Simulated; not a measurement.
## HfO2 (model cell, started as fluorite): from the cell to its phonons

How does HfO2 (model cell, started as fluorite) vibrate, and is this structure a minimum?

Program: an electronic-structure code. Level of theory: DFT PBEsol, scalar-relativistic, plane waves, PAW; PAW set soft_1. Results are calculated unless marked as measured.

## Step 1: Set-up

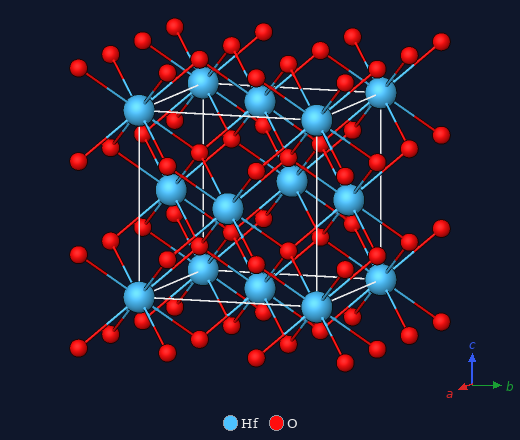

Start, viewed slightly off an axis; hafnium blue, oxygen red. This picture shows the conventional cell, with its axes. Some periodic images of atoms are drawn too.

## Step 2: Bringing the structure to rest

The cell and atoms are relaxed, since residual forces and stress would shift the frequencies.

Contents of input.yaml:

```yaml
crystal:
  lattice:
    - [0.0, 2.525, 2.525]
    - [2.525, 0.0, 2.525]
    - [2.525, 2.525, 0.0]
  atoms:
    - { symbol: Hf, position: [0.0, 0.0, 0.0] }
    - { symbol: O, position: [0.25, 0.25, 0.25] }
    - { symbol: O, position: [0.75, 0.75, 0.75] }
kpoints:
  mp_grid: { grid: [8, 8, 8] }
hamiltonian:
  xc: pbesol
  pseudopotentials: { kind: paw, paw: { folder: soft_1 }, xc_functional: pbe }
scf:
  occupations: { method: gaussian, width: 0.02 }
output:
  forces: true
  stress: true
  eigenvalues: true
  write_density: true
  write_potential: true
  elf: true
  volumetric_format: npy
relax:
  adjacent_minimum: "off"
  f_tol: 0.005
  max_steps: 80
  cell: { stress_tol: 0.05 }
```

Launch:

```sh
$ dft run input.yaml --threads 8 --pin off --max-ram 16384MiB --backend cpu --events-out ev --progress --plain --runs-dir out
```

Numbers of over 12 decimals in the logs are rounded to 6 here.

Log:

```text
Engine: dft, aarch64-unknown-linux-gnu
Pseudopotentials: kind: paw
Pseudopotential: Hf, paw, valence charge 26, recommended cutoff 420 eV (normal), soft_1/Hf.paw
Pseudopotential: O, paw, valence charge 6, recommended cutoff 420 eV (normal), soft_1/O.paw
Functional definition: PBEsol
  exchange = pbesol_x
  correlation = pbesol_c
Crystal: 3 atoms, lattice volume = 32.197 Å³
Basis set: ecut = 420 eV, 609 PW (Γ), exchange–correlation on 48×48×48 points (8 copies of the dense FFT grid, shifted against one another)
Bands: 23, of which v1, the nominal top of the filled ones, is band 19 counted from 1 (18 counted from 0)
Symmetry: 48 space group operations
Space group: Fm-3m (ITA 225), of the structure as read, at distance tolerance 3.2e-5 Å
k-points: 29 of 512
Non-local potential: Hf, projectors of the file, l = 0: 3, l = 1: 2, l = 2: 2, l = 3: 3
Non-local potential: O, projectors of the file, l = 0: 2, l = 1: 2, l = 2: 1
PAW form: soft (Blöchl's): semilocal exchange-correlation on the pseudo side does not see the compensation charge
PAW frozen core: Hf, regenerated for the run's functional, and the local potential with it (the file was generated under x = pbe(κ = 0.804, μ = 0.219515), c = pbe(β = 0.066725))
PAW frozen core: O, regenerated for the run's functional, and the local potential with it (the file was generated under x = pbe(κ = 0.804, μ = 0.219515), c = pbe(β = 0.066725))
PAW one-centre angular grid: Hf, 590 points (default); XC on 64 Gauss nodes
PAW one-centre angular grid: O, 110 points (default); XC on 64 Gauss nodes
Initial density: superposition of atomic densities (chi_scale 0.1, normalization cell, long waves kept (reshape's long-wave potential 0.00 eV rms))
Initial wavefunctions: pseudopotential atomic-orbital guess
Functional: x = pbesol(κ = 0.804, μ = 0.123457), c = pbesol(β = 0.046)
SCF iter   1: F=—  HF=-16726.433763 eV  |F-HF|=—  |Δ(HF+E_count)|=         —  Δρ=9.04e-2  dr2=1.93e0  ethr=3.10e-3  ⟨swp⟩=5.1  Hψ=2560  notcnv=0
preconditioner: auto → none  [insulator: Δε(μ)=3.029 eV  Ē_g=19.262 eV  σ=0.020 eV  W_gap=1.00  n_scr=14 (ndim 8)  ℏωp=39.3 eV  f_vac=0.001  D(μ)=0.00/eV (n_scr^D=0)  ε∞_Penn≈5.2]
SCF iter   2: F=—  HF=-16725.871900 eV  |F-HF|=—  |Δ(HF+E_count)|=   5.62e-1  Δρ=2.84e-2  dr2=1.36e-1  ethr=3.10e-3  ⟨swp⟩=2.7  Hψ=1590  notcnv=0
SCF iter   3: F=—  HF=-16725.850455 eV  |F-HF|=—  |Δ(HF+E_count)|=   2.14e-2  Δρ=1.07e-2  dr2=1.91e-2  ethr=3.58e-4  ⟨swp⟩=2.1  Hψ=1193  notcnv=0
SCF iter   4: F=—  HF=-16725.848336 eV  |F-HF|=—  |Δ(HF+E_count)|=   2.12e-3  Δρ=4.38e-3  dr2=2.72e-3  ethr=5.02e-5  ⟨swp⟩=2.3  Hψ=1344  notcnv=0
SCF iter   5: F=—  HF=-16725.850568 eV  |F-HF|=—  |Δ(HF+E_count)|=   2.23e-3  Δρ=1.18e-3  dr2=3.13e-4  ethr=7.16e-6  ⟨swp⟩=2.3  Hψ=1088  notcnv=0
SCF iter   6: F=—  HF=-16725.850460 eV  |F-HF|=—  |Δ(HF+E_count)|=   1.08e-4  Δρ=9.92e-5  dr2=1.45e-6  ethr=8.24e-7  ⟨swp⟩=2.0  Hψ=1107  notcnv=0
SCF iter   7: F=—  HF=-16725.850427 eV  |F-HF|=—  |Δ(HF+E_count)|=   3.22e-5  Δρ=2.38e-5  dr2=5.21e-8  ethr=2.63e-10  ⟨swp⟩=11.2  Hψ=6571  notcnv=0
SCF iter   8: F=-16725.850427 eV  HF=-16725.850427 eV  |F-HF|=5.76e-9  |Δ(HF+E_count)|=   3.90e-8  Δρ=4.92e-6  dr2=4.04e-9  ethr=1.37e-10  ⟨swp⟩=5.9  Hψ=4488  notcnv=0
SCF 1 converged in 8 iterations: F = -16725.850427 eV  dr2 = 4.04e-9
  greatest PAW one-centre occupation: 0.999 electrons in one spin orbital (limit 2), on the Hf atom at site 0 (counted from 0), in its partial waves of l = 3
relax step   1: F+E_penalty+E_count = -16725.85042745 eV  Δ(F+E_penalty+E_count) = +0.000e0 eV  max|allowed force component| = 1.349e-18 eV/Å  Δτ_max = 0.0000 Å  P = -0.855 GPa  Ω = 32.197 Å³  (8 SCF iters, dr2 threshold 1.00e-7 eV, accepted)
Crystal: 3 atoms, lattice volume = 32.077 Å³
Initial density: handed on by an earlier stage of this run
Initial wavefunctions: those handed on with the density
iter 1 solved again at ethr=2.87e-7 eV; its pass at ethr=3.10e-3 eV (dr2=1.09e-4 eV) is discarded
SCF iter   1: F=—  HF=-16725.851221 eV  |F-HF|=—  |Δ(HF+E_count)|=         —  Δρ=5.56e-4  dr2=8.21e-5  ethr=2.87e-7  ⟨swp⟩=2.0  Hψ=3522  notcnv=0
preconditioner: auto → none  [insulator: Δε(μ)=3.691 eV  Ē_g=18.263 eV  σ=0.020 eV  W_gap=1.00  n_scr=14 (ndim 8)  ℏωp=39.3 eV  f_vac=0.061  D(μ)=0.00/eV (n_scr^D=0)  ε∞_Penn≈5.6]
SCF iter   2: F=—  HF=-16725.851168 eV  |F-HF|=—  |Δ(HF+E_count)|=   5.32e-5  Δρ=1.91e-4  dr2=1.11e-5  ethr=2.16e-7  ⟨swp⟩=2.0  Hψ=1101  notcnv=0
SCF iter   3: F=—  HF=-16725.851166 eV  |F-HF|=—  |Δ(HF+E_count)|=   2.06e-6  Δρ=1.22e-4  dr2=3.85e-6  ethr=2.92e-8  ⟨swp⟩=2.0  Hψ=1094  notcnv=0
SCF iter   4: F=-16725.851165 eV  HF=-16725.851165 eV  |F-HF|=7.00e-8  |Δ(HF+E_count)|=   6.50e-7  Δρ=2.62e-5  dr2=1.12e-7  ethr=7.89e-10  ⟨swp⟩=7.8  Hψ=5260  notcnv=0
SCF 2 converged in 4 iterations: F = -16725.851165 eV  dr2 = 1.12e-7
relax step   2: F+E_penalty+E_count = -16725.85116533 eV  Δ(F+E_penalty+E_count) = -7.379e-4 eV  max|allowed force component| = 8.095e-18 eV/Å  Δτ_max = 0.0000 Å  P = +0.153 GPa  Ω = 32.077 Å³  energy of the carried Pulay correction = +4.735e-4 eV  (4 SCF iters, dr2 threshold 3.00e-7 eV, accepted)
Crystal: 3 atoms, lattice volume = 32.095 Å³
iter 1 solved again at ethr=6.68e-9 eV; its pass at ethr=3.10e-3 eV (dr2=2.54e-6 eV) is discarded
SCF iter   1: F=—  HF=-16725.851133 eV  |F-HF|=—  |Δ(HF+E_count)|=         —  Δρ=9.56e-5  dr2=1.97e-6  ethr=6.68e-9  ⟨swp⟩=2.0  Hψ=3509  notcnv=0
preconditioner: auto → none  [insulator: Δε(μ)=3.687 eV  Ē_g=18.257 eV  σ=0.020 eV  W_gap=1.00  n_scr=14 (ndim 8)  ℏωp=39.3 eV  f_vac=0.061  D(μ)=0.00/eV (n_scr^D=0)  ε∞_Penn≈5.6]
SCF iter   2: F=—  HF=-16725.851102 eV  |F-HF|=—  |Δ(HF+E_count)|=   3.09e-5  Δρ=3.22e-5  dr2=3.81e-7  ethr=5.20e-9  ⟨swp⟩=2.0  Hψ=1102  notcnv=0
SCF iter   3: F=—  HF=-16725.851102 eV  |F-HF|=—  |Δ(HF+E_count)|=   9.82e-8  Δρ=1.82e-5  dr2=7.35e-8  ethr=1.00e-9  ⟨swp⟩=2.0  Hψ=1099  notcnv=0
SCF iter   4: F=-16725.851102 eV  HF=-16725.851102 eV  |F-HF|=5.25e-9  |Δ(HF+E_count)|=   2.05e-8  Δρ=5.52e-6  dr2=7.18e-9  ethr=1.54e-10  ⟨swp⟩=8.1  Hψ=4415  notcnv=0
SCF 3 converged in 4 iterations: F = -16725.851102 eV  dr2 = 7.18e-9
relax step   3: F+E_penalty+E_count = -16725.85110215 eV  Δ(F+E_penalty+E_count) = +6.318e-5 eV  max|allowed force component| = 8.866e-18 eV/Å  Δτ_max = 0.0000 Å  P = -0.002 GPa  Ω = 32.095 Å³  energy of the carried Pulay correction = +4.018e-4 eV  (4 SCF iters, dr2 threshold 5.85e-8 eV, accepted)
Initial wavefunctions: pseudopotential atomic-orbital guess (no wavefunctions were taken with the density)
iter 1 solved again at ethr=2.27e-8 eV; its pass at ethr=3.10e-3 eV (dr2=8.63e-6 eV) is discarded
SCF iter   1: F=—  HF=-16725.850671 eV  |F-HF|=—  |Δ(HF+E_count)|=         —  Δρ=3.12e-5  dr2=5.20e-8  ethr=2.27e-8  ⟨swp⟩=4.1  Hψ=4976  notcnv=0
preconditioner: auto → none  [insulator: Δε(μ)=3.688 eV  Ē_g=18.258 eV  σ=0.020 eV  W_gap=1.00  n_scr=14 (ndim 8)  ℏωp=39.3 eV  f_vac=0.061  D(μ)=0.00/eV (n_scr^D=0)  ε∞_Penn≈5.6]
SCF iter   2: F=—  HF=-16725.850645 eV  |F-HF|=—  |Δ(HF+E_count)|=   2.65e-5  Δρ=1.47e-5  dr2=1.73e-8  ethr=1.37e-10  ⟨swp⟩=2.3  Hψ=1251  notcnv=0
SCF iter   3: F=—  HF=-16725.850645 eV  |F-HF|=—  |Δ(HF+E_count)|=   9.62e-9  Δρ=7.77e-6  dr2=5.20e-9  ethr=4.55e-11  ⟨swp⟩=2.0  Hψ=1157  notcnv=0
SCF iter   4: F=—  HF=-16725.850645 eV  |F-HF|=—  |Δ(HF+E_count)|=   1.77e-9  Δρ=1.80e-6  dr2=4.04e-10  ethr=1.37e-11  ⟨swp⟩=2.0  Hψ=1110  notcnv=0
SCF iter   5: F=-16725.850645 eV  HF=-16725.850645 eV  |F-HF|=1.82e-11  |Δ(HF+E_count)|=  1.20e-10  Δρ=3.83e-7  dr2=1.28e-11  ethr=1.00e-12  ⟨swp⟩=5.7  Hψ=4095  notcnv=0
SCF 4 converged in 5 iterations: F = -16725.850645 eV  dr2 = 1.28e-11
relax step   4: F+E_penalty+E_count = -16725.85064473 eV  Δ(F+E_penalty+E_count) = +4.574e-4 eV  max|allowed force component| = 7.517e-18 eV/Å  Δτ_max = 0.0000 Å  P = -0.025 GPa  Ω = 32.095 Å³  stress off target by 2.50e-2 GPa  SCF on the basis re-selected at this cell (its energy is not comparable with the rows above)  (5 SCF iters)
basis re-selected at this cell: Δ(F+E_penalty+E_count) = +4.574e-4 eV, ΔP = -0.023 GPa vs the last step (what re-selecting the basis moved, of the pressure what is left beyond the Pulay correction that the steps carried, after the strain that the cell walked since its last selection, with what the two solves' SCF thresholds leave and, on support functions, any second-order correction that the steps lacked; it is no m [...]
SCF converged after 5 iterations
Free energy (F): -16725.850645 eV
Harris-Foulkes:  -16725.850645 eV  (|F-HF|=1.82e-11)
Internal energy: -16725.850645 eV  (E = F + TS)
E sigma→0 (E₀):  -16725.850645 eV
Fermi energy:    16.810134 eV
--- Per-component energies (eV) ---
  E_band       = 13.511118
  E_kinetic    = 742.628403
  E_local      = -6936.216235  (includes V_loc(G=0)·N_el)
  E_nonlocal   = 176.429930
  E_hartree    = 3309.496427
  E_xc         = -406.036817
  E_vxc        = -436.283366  (∫ρ·V_xc dr)
  E_paw        = -7892.718659  (= ΣΔE_a)
  E_vpaw       = -152.042368  (= ΣTr[D̂ρ^β])
  E_aug_tail   = 0.001713  (compensation charges beyond the density's cutoff)
  E_ewald      = -5720.757039
  E_core_change = 1.321632  (= ΣΔE_core)
  E_smearing   = -0.000000  (= −TS)
  E_closure    = 0.000000  (closes the sum)
  Σ components = -16725.850645   (vs F -16725.850645, Δ=0.00e0)
--- Forces (eV/Å), atoms counted from 1 ---
  atom   1  Hf     0.00000000     0.00000000     0.00000000
  atom   2  O     -0.00000000     0.00000000     0.00000000
  atom   3  O      0.00000000    -0.00000000    -0.00000000
  max |Σ_I F_I| component: 2.89e-18 eV/Å
--- Stress (GPa, compression-positive) ---
       -0.024964      -0.000000      -0.000000
       -0.000000      -0.024964      -0.000000
       -0.000000      -0.000000      -0.024964
  P = ⅓ Tr σ = -0.0250 GPa (-0.250 kbar)
--- Band table (eV; the first three rows and the last of 29) ---
  k-point 0: bands = [... 15 lower, 9.4147, 14.3324, 14.3324, 14.3324, 18.7738, 18.7738, 20.6719, 25.5674]
  k-point 1: bands = [... 15 lower, 9.8674, 13.8603, 14.0306, 14.0306, 19.0799, 19.0799, 21.2866, 24.8231]
  k-point 2: bands = [... 15 lower, 10.8961, 12.9249, 13.4917, 13.4917, 19.5325, 19.5325, 21.9301, 24.2554]
  k-point 28: bands = [... 15 lower, 12.3086, 12.3086, 13.4772, 14.7517, 19.7351, 20.0988, 22.1258, 22.1258]
--- Relaxed structure (3 steps of the walk, 3 accepted, 1 SCFs on fresh bases) ---
  F+E_penalty+E_count = -16725.85064473 eV   max|allowed force component| = 7.517e-18 eV/Å   (the final SCF, on the basis selected at the relaxed cell)
  cell:  # Å, volume = 32.0952 Å³
    - [0, 2.522339, 2.522339]
    - [2.522339, 0, 2.522339]
    - [2.522339, 2.522339, 0]
  atoms:
    - { symbol: Hf, position: [0, 0, 0] }
    - { symbol: O, position: [0.25, 0.25, 0.25] }
    - { symbol: O, position: [0.75, 0.75, 0.75] }
```

Elapsed: 1.4 s, on 8 threads of Arm Neoverse V2, shared host; peak memory 0.34 GiB; 6.4 s of CPU time.

The steps of the relaxation:

```
step  energy less that of the first step (eV)  largest force component (eV/Å)  pressure (GPa)  volume (Å³)
   1                                   0.0000                          0.0000           -0.86        32.20
   2                                  -0.0007                          0.0000            0.15        32.08
   3                                  -0.0007                          0.0000            0.00        32.10
  4*                                  -0.0002                          0.0000           -0.02        32.10
```

Relaxation steps marked * repeat the geometry before them on a plane-wave basis chosen anew for their cell, so energy and pressure can jump there.

Forces are held to the 48 operations that the run works with; a distortion that breaks them can't arise in this run.

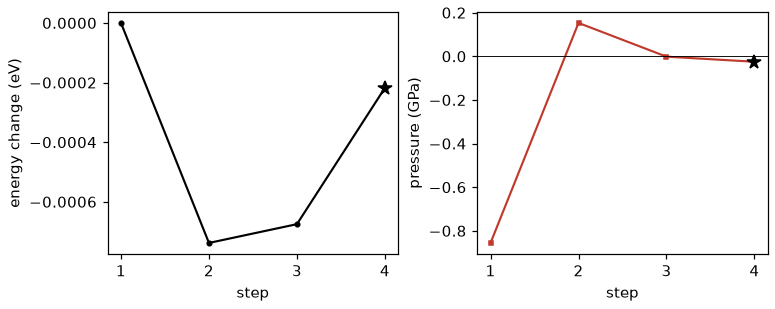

Energy and pressure along the relaxation. Stars mark steps on a basis chosen anew.

```
conventional cell, symmetrised  before  after  change
                         a (Å)   5.050  5.045  -0.1 %
                         b (Å)   5.050  5.045  -0.1 %
                         c (Å)   5.050  5.045  -0.1 %
              volume (Å³/atom)   10.73  10.70  -0.3 %
```

The relaxed structure:

```xyz
3
Lattice="0.0000 2.5223 2.5223 2.5223 0.0000 2.5223 2.5223 2.5223 0.0000" Properties=species:S:1:pos:R:3 pbc="T T T"
Hf    0.0000    0.0000    0.0000
O     1.2612    1.2612    1.2612
O     3.7835    3.7835    3.7835
```

This step gave:

* pressure: -0.02496 GPa
* gap on the k-mesh: 3.688 eV
* volume per atom: 10.70 Å³
* direct gap on mesh: 3.688 eV

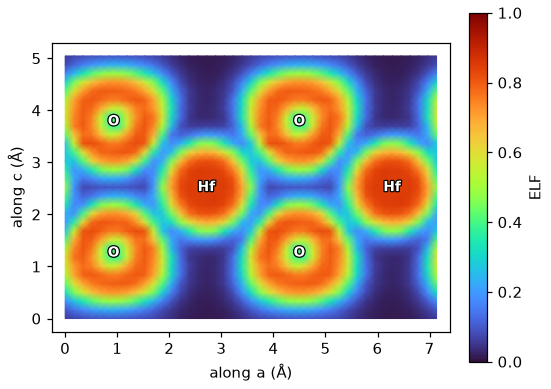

ELF in the ac plane of a cell with a along [110], b along [-110] and c along [001] of the cube at fractional y = 0.000, with atoms of Hf and O within 0.2 Å of it. It is the smooth field of the valence electrons, not physical close to the nuclei. The map starts off the cell's origin, so that atoms lie inside it.

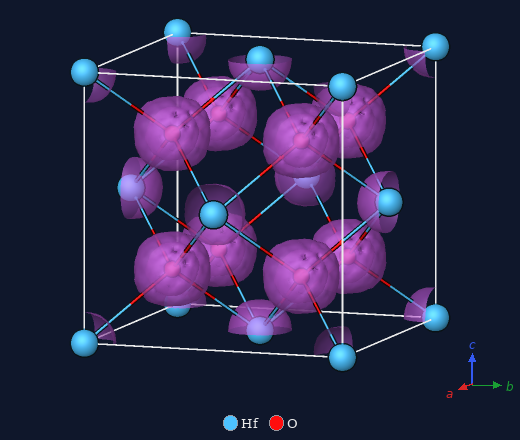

Surface of ELF = 0.78.

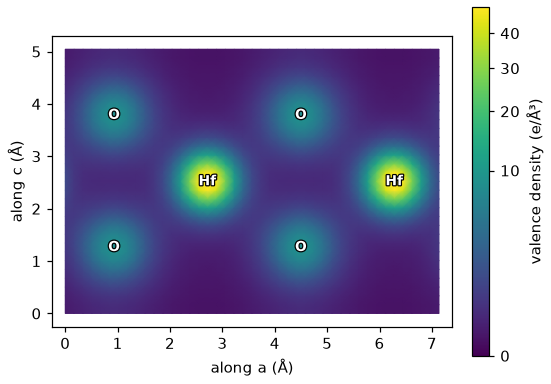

Valence density in the ac plane of a cell with a along [110], b along [-110] and c along [001] of the cube at fractional y = 0.000, with atoms of Hf and O within 0.2 Å of it. It is the smooth field of the valence electrons, not physical close to the nuclei. The map starts off the cell's origin, so that atoms lie inside it. The colour scale is stretched toward low values.

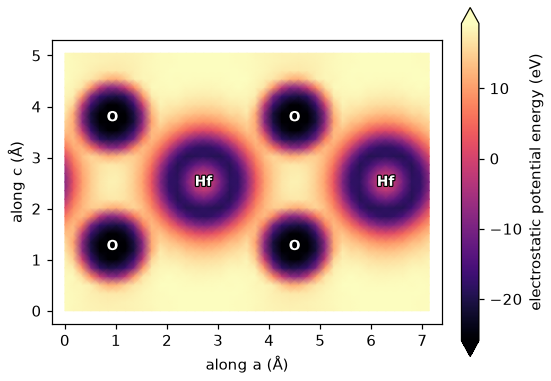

Electrostatic potential energy in the ac plane of a cell with a along [110], b along [-110] and c along [001] of the cube at fractional y = 0.000, with atoms of Hf and O within 0.2 Å of it. With pseudopotentials it is smooth inside the atoms' cores, unlike the true potential. The map starts off the cell's origin, so that atoms lie inside it.

In this step the volume went from 10.73 to 10.70 Å³/atom.

## Step 3: Relaxing to small forces for the phonons

Phonons need a cell at rest on their own settings, so the relaxation is repeated with tight tolerances on forces and stress, using the mesh and the filling of the phonon run that follows.

input.yaml, the sections that differ from step 2:

```yaml
crystal:
  lattice:
    - [0.0, 2.522339082, 2.522339082]
    - [2.522339082, 0.0, 2.522339082]
    - [2.522339082, 2.522339082, 0.0]
  atoms:
    - { symbol: Hf, position: [0.0, 0.0, 0.0] }
    - { symbol: O, position: [0.25, 0.25, 0.25] }
    - { symbol: O, position: [0.75, 0.75, 0.75] }
scf:
  occupations: { method: fixed }
relax:
  adjacent_minimum: "off"
  f_tol: 0.001
  max_steps: 60
  cell: { stress_tol: 0.01 }
# kpoints, hamiltonian, output: as in step 2
```

Log:

```text
[...]
Crystal: 3 atoms, lattice volume = 32.095 Å³
Basis set: ecut = 420 eV, 609 PW (Γ), exchange–correlation on 48×48×48 points (8 copies of the dense FFT grid, shifted against one another)
Bands: 23, of which v1, the nominal top of the filled ones, is band 19 counted from 1 (18 counted from 0)
Symmetry: 48 space group operations
[...]
k-points: 29 of 512
[...]
k-point 28: bands = [... 15 lower, 12.3104, 12.3104, 13.4791, 14.7537, 19.7376, 20.1014, 22.1288, 22.1288]
--- Relaxed structure (2 steps of the walk, 2 accepted, 1 SCFs on fresh bases) ---
[...]
cell:  # Å, volume = 32.0918 Å³
    - [0, 2.522248, 2.522248]
    - [2.522248, 0, 2.522248]
    - [2.522248, 2.522248, 0]
  atoms:
    - { symbol: Hf, position: [0, 0, 0] }
    - { symbol: O, position: [0.25, 0.25, 0.25] }
    - { symbol: O, position: [0.75, 0.75, 0.75] }
[key lines of the parts left out:]
SCF converged after 6 iterations
Free energy (F): -16725.850659 eV
Fermi energy:    14.968410 eV
P = ⅓ Tr σ = 0.0036 GPa (0.036 kbar)
```

The job ended after 1 s (8 threads; peak memory 0.34 GiB; 4.7 s of CPU time).

Little changed from the start: no atom moved by 0.005 Å and no cell edge by 0.1 %.

Numbers from this step:

```
pressure : 0.003582 GPa
```

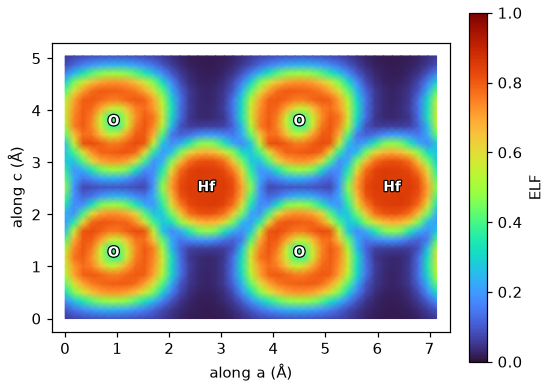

ELF in the ac plane of a cell with a along [110], b along [-110] and c along [001] of the cube at fractional y = 0.000, with atoms of Hf and O within 0.2 Å of it. It is the smooth field of the valence electrons, not physical close to the nuclei. The map starts off the cell's origin, so that atoms lie inside it.

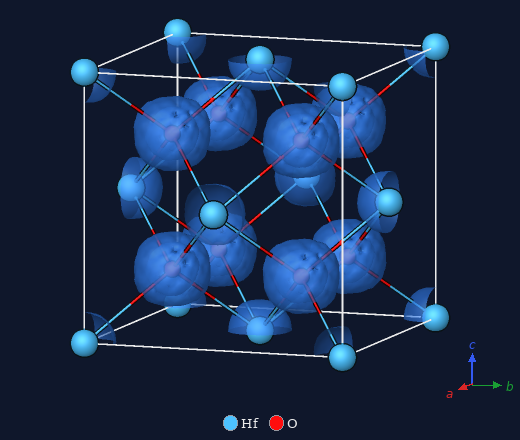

Surface of ELF = 0.78.

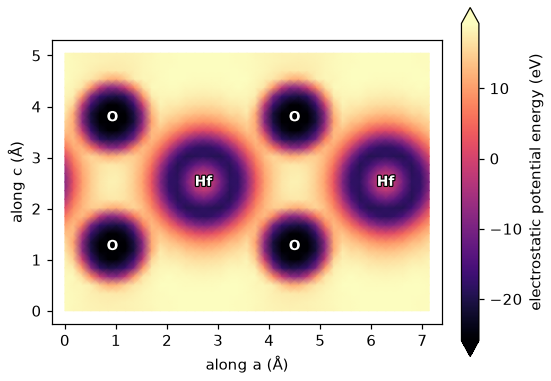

Electrostatic potential energy in the ac plane of a cell with a along [110], b along [-110] and c along [001] of the cube at fractional y = 0.000, with atoms of Hf and O within 0.2 Å of it. With pseudopotentials it is smooth inside the atoms' cores, unlike the true potential. The map starts off the cell's origin, so that atoms lie inside it.

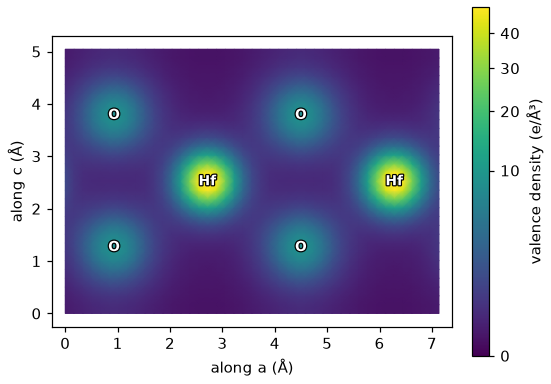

Valence density in the ac plane of a cell with a along [110], b along [-110] and c along [001] of the cube at fractional y = 0.000, with atoms of Hf and O within 0.2 Å of it. It is the smooth field of the valence electrons, not physical close to the nuclei. The map starts off the cell's origin, so that atoms lie inside it. The colour scale is stretched toward low values.

The forces vanish by symmetry and the pressure is 0.004 GPa, within the tolerances set. The cell now holds 10.70 Å³/atom.

(Continued in part 2 of 2.)

[Logs are printed without paths, hosts, clocks, repeated set-up lines and the standing remarks that a program may print on its own settings, such as how far it seeks lower states.]

[Hosts, paths, dates, database ids (printed as entryN), source tags and the programs' standing remarks are cut or masked in the printed files.]
